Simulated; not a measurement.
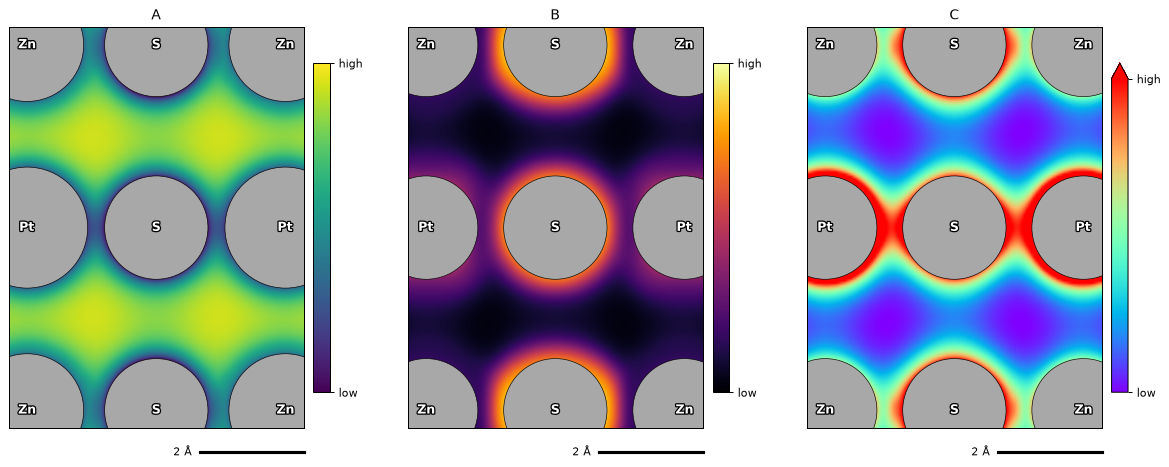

ZnPt3S4: 3 fields on the (011) plane of the conventional cell, with unlabelled colour scales. Grey discs cover the atomic cores.

Space group Pm-3m; a cell that goes back to a database of computed crystals (as listed there, or changed since), not necessarily the ambient phase; started from the BaSr3O4-221 prototype, which need not be the ambient phase.

Method: DFT, PBEsol, plane waves, PAW.

```xyz
8
Lattice="4.9868 0.0000 0.0000 0.0000 4.9868 0.0000 0.0000 0.0000 4.9868" Properties=species:S:1:pos:R:3 pbc="T T T"
Zn    2.4934    2.4934    2.4934
Pt    2.4934    0.0000    0.0000
Pt    0.0000    2.4934    0.0000
Pt    0.0000    0.0000    2.4934
S     0.0000    2.4934    2.4934
S     2.4934    0.0000    2.4934
S     2.4934    2.4934    0.0000
S     0.0000    0.0000    0.0000
```

**Which field does each panel show? The fields are: electron localisation function, electrostatic potential energy of an electron and valence pseudo-density.**

Panel A: electrostatic potential energy of an electron (low next to the atoms, rising into the space between them). Panel B: electron localisation function. Panel C: valence pseudo-density. From the grid: Zn–S (2.49 Å): the density is about 0.4 e/Å³ at the midpoint, with its minimum of 0.32 e/Å³ about 1.1 Å from Zn; the ELF peaks at about 0.90 in the valence shell of S, 0.9 Å from its nucleus, and is about 0.50 at the midpoint. Pt–S (2.49 Å): ρ is about 0.53 e/Å³ halfway; the ELF peaks at about 0.85 in the valence shell of S, 0.8 Å from its nucleus, and is about 0.35 at the midpoint.

Timing: the PBEsol relaxation behind this (8 atoms in its input) took 11 s of wall time on 4 threads of Arm Neoverse V1, with a peak memory of 0.59 GiB. Launch command: `dft run input.yaml --threads 4 --pin off --max-ram 4608MiB --backend cpu --events-out ev --progress --plain --runs-dir out`. The host was shared, and the program was a development build.
